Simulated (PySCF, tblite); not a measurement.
# C₇H₉N: geometry, infrared bands and NMR shifts

What infrared bands and NMR shifts should C₇H₉N (`N#C[C@@H]1CCC12CC2`) show?

Programs: tblite 0.8.0 and PySCF 2.14.0, with density-fitted response routines of our own. Each step states its level of theory. These are calculated values for one molecule in the gas phase, unless marked as measured. Atoms count from 0, in the outputs and in this text.

### Step 1. The molecule as given

17 atoms, charge 0, multiplicity 1; geometry from: force field or distance geometry start.

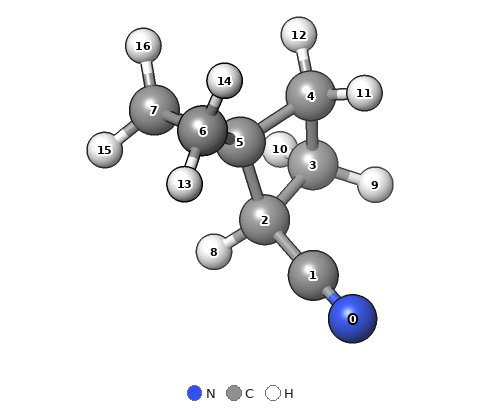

The starting geometry (nitrogen blue, carbon grey, hydrogen white), atoms numbered.

### Step 2. Geometry optimisation with GFN2-xTB

What the job is given:

```
{"job": {"kind": "relax", "xc": "GFN2-xTB", "basis": "xTB"}, "charge": 0, "multiplicity": 1}
N     -0.927200     2.761400     1.481400
C     -0.883000     1.899200     0.705600
C     -0.808300     0.807600    -0.244000
C     -1.668400    -0.426200     0.086600
C     -0.423300    -1.083500     0.731200
C      0.345000    -0.110700    -0.091600
C      1.794100     0.248200     0.064900
C      1.333000    -0.468300    -1.165700
H     -0.968600     1.157500    -1.273700
H     -2.512200    -0.283000     0.784700
H     -2.045900    -0.966600    -0.790900
H     -0.335600    -0.937000     1.807300
H     -0.298100    -2.141800     0.507100
H      2.093900     1.283000    -0.033000
H      2.381400    -0.304700     0.788200
H      1.306000     0.087400    -2.086300
H      1.610100    -1.510500    -1.281600
```

Run with:

```bash
OMP_NUM_THREADS=1 python probes_run.py task.json out
```

This one command runs all jobs of the session in turn.

The program printed:

```text
step      E/eV     max force
  0    -610.00388    2.676
  1    -610.02219    6.142
  2    -610.10111    2.160
  3    -610.15301    0.917
  4    -610.16882    0.372
  5    -610.18097    0.545
  6    -610.18683    0.238
  7    -610.18899    0.125
  8    -610.19080    0.122
  9    -610.19243    0.156
 10    -610.19406    0.116
 11    -610.19548    0.092
 12    -610.19669    0.077
 13    -610.19780    0.098
 14    -610.19894    0.088
 15    -610.20020    0.109
 16    -610.20167    0.140
 17    -610.20339    0.142
 18    -610.20527    0.104
 19    -610.20704    0.093
 20    -610.20855    0.102
 21    -610.21001    0.109
 22    -610.21160    0.098
 23    -610.21306    0.078
 24    -610.21418    0.083
 25    -610.21513    0.092
 26    -610.21618    0.117
 27    -610.21759    0.104
 28    -610.21922    0.115
 29    -610.22065    0.089
 30    -610.22184    0.100
 31    -610.22314    0.123
 32    -610.22490    0.109
 33    -610.22705    0.116
 34    -610.22921    0.124
 35    -610.23125    0.108
 36    -610.23320    0.120
 37    -610.23518    0.110
 38    -610.23681    0.101
 39    -610.23782    0.134
 40    -610.23881    0.099
 41    -610.23968    0.061
 42    -610.24041    0.078
 43    -610.24142    0.068
 44    -610.24221    0.064
 45    -610.24297    0.080
 46    -610.24381    0.086
 47    -610.24460    0.074
 48    -610.24528    0.065
 49    -610.24584    0.061
 50    -610.24635    0.061
 51    -610.24690    0.065
 52    -610.24752    0.071
 53    -610.24803    0.132
 54    -610.24867    0.062
 55    -610.24912    0.040
 56    -610.24955    0.050
 57    -610.24989    0.065
 58    -610.25043    0.061
 59    -610.25087    0.053
 60    -610.25122    0.046
 61    -610.25148    0.045
 62    -610.25178    0.043
 63    -610.25209    0.067
 64    -610.25230    0.030
 65    -610.25245    0.033
 66    -610.25255    0.021
 67    -610.25261    0.024
 68    -610.25268    0.028
 69    -610.25276    0.030
 70    -610.25283    0.027
 71    -610.25289    0.019
 72    -610.25295    0.020
 73    -610.25301    0.020
 74    -610.25307    0.018
 75    -610.25312    0.018
 76    -610.25316    0.019
 77    -610.25321    0.020
 78    -610.25325    0.022
 79    -610.25329    0.012
 80    -610.25330    0.009
```

Step by step: (not every step is listed)

| step | energy from step 0 (eV) | largest force (eV/Å) |
| --- | --- | --- |
| 0 | 0.0000 | 2.6765 |
| 1 | -0.0183 | 6.1417 |
| 2 | -0.0972 | 2.1598 |
| 3 | -0.1491 | 0.9171 |
| 4 | -0.1649 | 0.3720 |
| 5 | -0.1771 | 0.5453 |
| 6 | -0.1830 | 0.2378 |
| 7 | -0.1851 | 0.1252 |
| 8 | -0.1869 | 0.1225 |
| 14 | -0.1951 | 0.0885 |
| 20 | -0.2047 | 0.1025 |
| 26 | -0.2123 | 0.1173 |
| 32 | -0.2210 | 0.1086 |
| 38 | -0.2329 | 0.1015 |
| 44 | -0.2383 | 0.0638 |
| 50 | -0.2425 | 0.0611 |
| 56 | -0.2457 | 0.0499 |
| 62 | -0.2479 | 0.0429 |
| 68 | -0.2488 | 0.0279 |
| 74 | -0.2492 | 0.0178 |
| 75 | -0.2492 | 0.0177 |
| 76 | -0.2493 | 0.0194 |
| 77 | -0.2493 | 0.0203 |
| 78 | -0.2494 | 0.0216 |
| 79 | -0.2494 | 0.0119 |
| 80 | -0.2494 | 0.0092 |

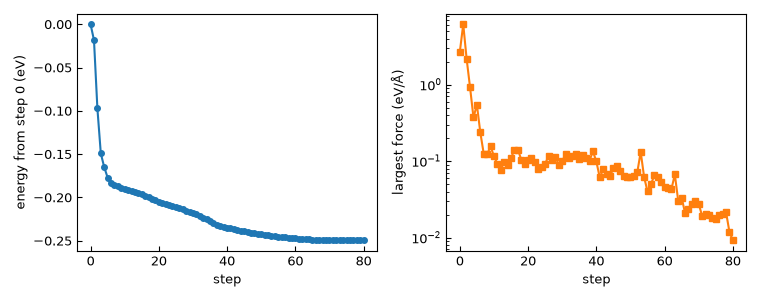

Energy and force, step by step.

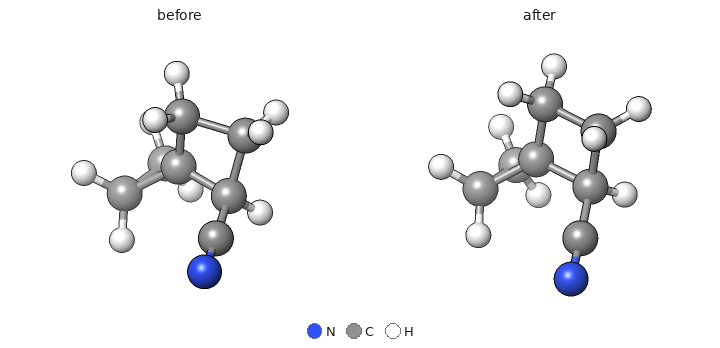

The geometry before (left) and after (right).

Close pairs (by a distance rule), those that changed most:

| bond | before (Å) | after (Å) | change (Å) |
| --- | --- | --- | --- |
| C2–C5 | 1.482 | 1.532 | +0.050 |
| C4–C5 | 1.488 | 1.520 | +0.032 |
| N0–C1 | 1.161 | 1.144 | -0.016 |
| C3–H9 | 1.104 | 1.088 | -0.016 |
| C1–C2 | 1.449 | 1.434 | -0.015 |
| C3–H10 | 1.098 | 1.087 | -0.010 |
| C5–C7 | 1.503 | 1.493 | -0.010 |
| C3–C4 | 1.548 | 1.539 | -0.010 |

The end geometry stands in the next job.

### Step 3. Infrared spectrum with GFN2-xTB

What the job is given:

```
{"job": {"kind": "ir", "xc": "GFN2-xTB", "basis": "xTB"}, "charge": 0, "multiplicity": 1}
N     -0.769935     2.964627     0.884291
C     -0.826456     1.966437     0.327836
C     -0.875199     0.700488    -0.344505
C     -1.719693    -0.386500     0.366049
C     -0.470500    -1.271929     0.518113
C      0.360059    -0.183110    -0.140490
C      1.725922     0.274740     0.251301
C      1.494018    -0.346249    -1.097463
H     -1.139091     0.862990    -1.393406
H     -2.147920    -0.053428     1.309314
H     -2.506663    -0.806472    -0.255869
H     -0.192764    -1.489862     1.548449
H     -0.508772    -2.205306    -0.042541
H      1.914670     1.336620     0.306195
H      2.256858    -0.301738     0.994046
H      1.528352     0.293899    -1.966908
H      1.870117    -1.343177    -1.274322
```

The program printed:

```text
mode    cm-1     km/mol
  1      49.3      1.79
  2     119.4      4.76
  3     185.7      3.17
  4     274.5      0.63
  5     305.6      1.97
  6     359.5      1.61
  7     493.8      2.66
  8     538.3      1.87
  9     589.5      1.80
 10     778.5      4.84
 11     796.2      0.19
 12     807.8      0.48
 13     895.1      2.44
 14     918.4      0.83
 15     930.3      0.54
 16     975.6      0.79
 17    1031.0      0.39
 18    1048.0      0.78
 19    1070.2      3.08
 20    1073.8      0.66
 21    1075.7      2.38
 22    1101.1      3.43
 23    1108.8      0.89
 24    1143.7      0.02
 25    1168.4      2.80
 26    1183.0      0.68
 27    1215.0      6.02
 28    1242.8      0.06
 29    1247.6      0.21
 30    1280.0     11.71
 31    1409.0      3.58
 32    1430.9      0.26
 33    1462.0      0.21
 34    1478.4      0.07
 35    1503.9      9.06
 36    2401.2    213.04
 37    2939.0     19.09
 38    2990.6     14.57
 39    3006.5     35.03
 40    3020.0     42.44
 41    3024.4     35.19
 42    3081.6     24.01
 43    3086.1      4.27
 44    3088.1     22.94
 45    3105.1     46.13
```

Hardware: 1 thread of Intel Xeon at 2.50GHz, shared host.

The strongest bands and the atoms that carry them (share of the mass-weighted mode):

| cm⁻¹ | km/mol | atoms |
| --- | --- | --- |
| 2401 | 213.0 | C1 60 %, N0 39 % |
| 2939 | 19.1 | H8 93 % |
| 3006 | 35.0 | H11 59 %, H12 34 % |
| 3020 | 42.4 | H9 55 %, H10 27 % |
| 3024 | 35.2 | H10 62 %, H9 33 % |
| 3082 | 24.0 | H15 57 %, H16 37 % |
| 3088 | 22.9 | H13 53 %, H14 38 % |
| 3105 | 46.1 | H13 32 %, H14 28 %, H16 16 %, H15 14 % |

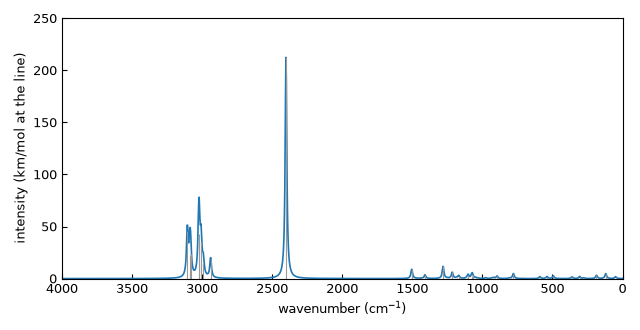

The infrared spectrum from these modes, unscaled. Lines are broadened to a width of 14 cm⁻¹ (Lorentzian).

### Step 4. Shielding tensors: PBE0/pcSseg-1

Same as in step 3 but for these lines:

```diff
@@ -1,2 +1,2 @@
-{"job": {"kind": "ir", "xc": "GFN2-xTB", "basis": "xTB"}, "charge": 0, "multiplicity": 1}
+{"job": {"kind": "nmr", "xc": "PBE0", "basis": "pcSseg-1"}, "charge": 0, "multiplicity": 1}
 N     -0.769935     2.964627     0.884291
```

With the program's defaults for keys left out, this is: GIAO PBE0/pcSseg-1 NMR shielding, non-relativistic, gas phase.

The program printed:

```text
coarse grid: 14248 points
cycle   1  E = -326.3024296066  dE =  1.302e+00  |g| = 4.783e-01  |ddm| = 3.830e+00
cycle   2  E = -326.1862026278  dE =  1.162e-01  |g| = 8.886e-01  |ddm| = 1.194e+00
cycle   3  E = -326.3564003938  dE = -1.702e-01  |g| = 1.579e-01  |ddm| = 7.771e-01
cycle   4  E = -326.3619907289  dE = -5.590e-03  |g| = 4.083e-02  |ddm| = 1.511e-01
cycle   5  E = -326.3623514498  dE = -3.607e-04  |g| = 1.143e-02  |ddm| = 4.726e-02
cycle   6  E = -326.3623812370  dE = -2.979e-05  |g| = 2.689e-03  |ddm| = 1.309e-02
cycle   7  E = -326.3623827576  dE = -1.521e-06  |g| = 7.151e-04  |ddm| = 2.811e-03
final grid: 137800 points
cycle   8  E = -326.4106560267  dE = -4.295e-05  |g| = 7.721e-03  |ddm| = 3.839e-02
cycle   9  E = -326.4106514178  dE =  4.609e-06  |g| = 8.905e-03  |ddm| = 1.574e-02
cycle  10  E = -326.4106715467  dE = -2.013e-05  |g| = 1.014e-03  |ddm| = 8.633e-03
cycle  11  E = -326.4106717443  dE = -1.976e-07  |g| = 4.059e-04  |ddm| = 1.133e-03
cycle  12  E = -326.4106717729  dE = -2.859e-08  |g| = 1.819e-04  |ddm| = 3.756e-04
cycle  13  E = -326.4106717799  dE = -7.004e-09  |g| = 3.241e-05  |ddm| = 1.464e-04
cycle  14  E = -326.4106717802  dE = -2.281e-10  |g| = 6.671e-06  |ddm| = 3.574e-05
converged SCF energy = -326.4106717802

GIAO shielding tensors (ppm)
atom      isotropic    diamagn.    paramagn.     s11        s22        s33       span
  0 N      -35.401     340.963    -376.364   -192.942   -187.296    274.034    466.976
  1 C       60.797     260.306    -199.509    -58.575    -54.415    295.381    353.956
  2 C      158.642     249.731     -91.088    145.538    153.986    176.403     30.865
  3 C      165.136     250.304     -85.168    152.306    160.980    182.123     29.817
  4 C      157.668     246.049     -88.380    141.635    149.250    182.121     40.486
  5 C      166.165     249.646     -83.481    130.668    147.733    220.093     89.425
  6 C      170.852     250.862     -80.010    135.806    176.642    200.108     64.301
  7 C      169.272     251.784     -82.512    135.806    175.978    196.033     60.228
  8 H       28.792      30.020      -1.227     24.831     27.779     33.767      8.937
  9 H       29.348      29.845      -0.497     26.172     27.085     34.787      8.615
 10 H       29.251      29.530      -0.279     25.823     26.349     35.583      9.760
 11 H       29.333      30.284      -0.951     25.715     26.984     35.299      9.584
 12 H       29.464      30.203      -0.739     25.620     27.252     35.518      9.897
 13 H       30.646      31.511      -0.864     25.883     27.614     38.442     12.559
 14 H       31.195      31.096       0.098     26.150     27.422     40.012     13.862
 15 H       31.129      31.165      -0.037     25.877     28.113     39.396     13.519
 16 H       31.104      31.054       0.050     26.027     27.333     39.953     13.926
```

It took 68 s on 1 thread of Intel Xeon at 2.50GHz, shared host; peak memory 0.83 GiB.

The references, computed at this level on geometries of the same kind, shield at (ppm): 1H TMS 31.72, 13C TMS 186.9, 15N NH3 267.7. Their shielding less the atom's gives the shift. The references are single molecules in the gas phase, so shifts against H2O, NH3, PH3, H3PO4 or CFCl3 are not on the usual liquid scales and can be off by tens of ppm.

| atoms | environment | σ (ppm) | δ (ppm) | δ scaled to CDCl3 |
| --- | --- | --- | --- | --- |
| C1 | nitrile carbon | 60.8 | 126.1 | 121.2 |
| C4 | sp3 CH2 in a ring | 157.7 | 29.3 | 26.6 |
| C2 | sp3 CH α to a nitrile | 158.6 | 28.3 | 25.7 |
| C3 | sp3 CH2 in a ring | 165.1 | 21.8 | 19.4 |
| C5 | three-membered-ring carbon | 166.2 | 20.8 | 18.3 |
| C7 | three-membered-ring carbon | 169.3 | 17.7 | 15.3 |
| C6 | three-membered-ring carbon | 170.9 | 16.1 | 13.8 |
| H8 | hydrogen on an sp3 CH α to a nitrile | 28.79 | 2.92 | 2.86 |
| H10 | hydrogen on an sp3 CH2 in a ring | 29.25 | 2.47 | 2.43 |
| H11 | hydrogen on an sp3 CH2 in a ring | 29.33 | 2.38 | 2.35 |
| H9 | hydrogen on an sp3 CH2 in a ring | 29.35 | 2.37 | 2.34 |
| H12 | hydrogen on an sp3 CH2 in a ring | 29.46 | 2.25 | 2.23 |
| H13 | hydrogen on a three-membered-ring carbon | 30.65 | 1.07 | 1.11 |
| H16 | hydrogen on a three-membered-ring carbon | 31.10 | 0.61 | 0.68 |
| H15 | hydrogen on a three-membered-ring carbon | 31.13 | 0.59 | 0.66 |
| H14 | hydrogen on a three-membered-ring carbon | 31.19 | 0.52 | 0.60 |
| N0 | nitrile nitrogen | -35.4 | 303.1 | – |

The scaled column applies a straight-line fit of computed shieldings to shifts measured in CDCl3 (root-mean-square error 0.16 ppm for H, 1.9 ppm for C).

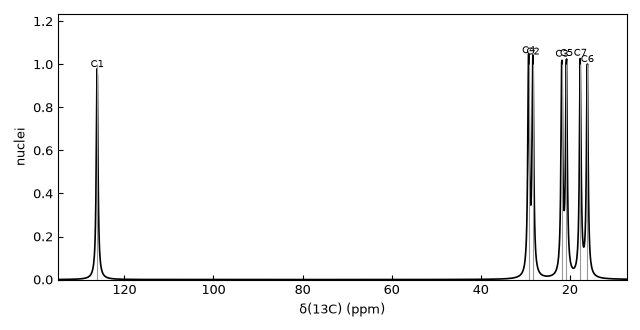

13C lines at the computed shifts, without couplings. Lines are broadened to a width of 0.44 ppm (Lorentzian).

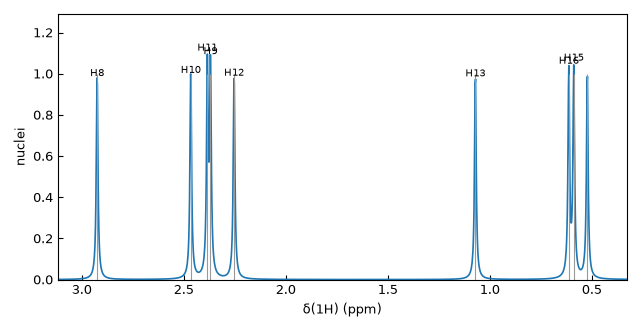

1H lines at the computed shifts, without couplings. Lines are broadened to a width of 0.01 ppm (Lorentzian).

Charges from the same density, by scheme (e):

| atoms | Mulliken | IAO | Hirshfeld | ESP fit |
| --- | --- | --- | --- | --- |
| N0 | -0.26 | -0.26 | -0.24 | -0.48 |
| C1 | 0.15 | 0.14 | 0.08 | 0.31 |
| C2 | -0.25 | -0.16 | 0.00 | 0.06 |
| C3 | -0.13 | -0.25 | -0.05 | -0.40 |
| C4 | -0.08 | -0.27 | -0.07 | 0.06 |
| C5 | -0.37 | 0.02 | 0.01 | 0.15 |
| C6 | -0.13 | -0.29 | -0.09 | -0.28 |
| C7 | -0.13 | -0.30 | -0.09 | -0.37 |

Mulliken charges:

N0 -0.26; C1 0.15; C2 -0.25; C3 -0.13; C4 -0.08; C5 -0.37; C6 -0.13; C7 -0.13; H8 0.16; H9 0.14; H10 0.13; H11 0.13; H12 0.12; H13 0.15; H14 0.13; H15 0.13; H16 0.13

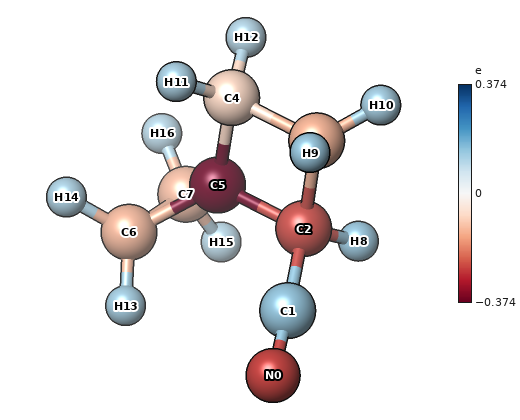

Mulliken charges, as colours on the atoms.

Mayer bond orders: N0–C1 3.05, C1–C2 0.98, C2–C3 1.00, C3–C4 1.07, C4–C5 1.00, C5–C6 0.94, C6–C7 0.99, C5–C2 0.91, C7–C5 0.92.

Ring of atoms C2, C3, C4, C5: NICS(0) 0.4, NICS(1) 0.6, NICS(1)zz 4.2 ppm (means of both faces).

Ring of atoms C5, C6, C7: NICS(0) -43.8, NICS(1) -8.9, NICS(1)zz -20.9 ppm (means of both faces).

In rings of three or four atoms NICS is ruled by the nearby σ bonds, so it says little on aromaticity.

### Step 5. Results

| quantity | value |
| --- | --- |
| strongest single infrared mode (GFN2-xTB) | 2401 cm⁻¹, 213 km/mol |
| zero-point energy (GFN2-xTB) | 88.7 kcal/mol |
| 13C shifts against TMS (PBE0/pcSseg-1) | 126.1, 29.3, 28.3, 21.8, 20.8, 17.7, 16.1 ppm |
| 1H shifts against TMS (PBE0/pcSseg-1) | 2.92, 2.47, 2.38, 2.37, 2.25, 1.07, 0.61, 0.59, 0.52 ppm |
| 15N shifts against NH3 (PBE0/pcSseg-1) | 303.1 ppm |

What this shows: The optimisation took 80 steps and gained 0.249 eV; among the close pairs (by a distance rule), C2–C5 changed most, from 1.482 to 1.532 Å. No mode is imaginary among the 45: a minimum at this level. The strongest single mode, at 2401 cm⁻¹, moves mainly C1 and N0. Unscaled tight-binding wavenumbers are off by several per cent, some by more. Its intensities can rank the bands wrongly. At PBE0/pcSseg-1: The largest span, 467 ppm, is at N0, where the paramagnetic term is -376 ppm.
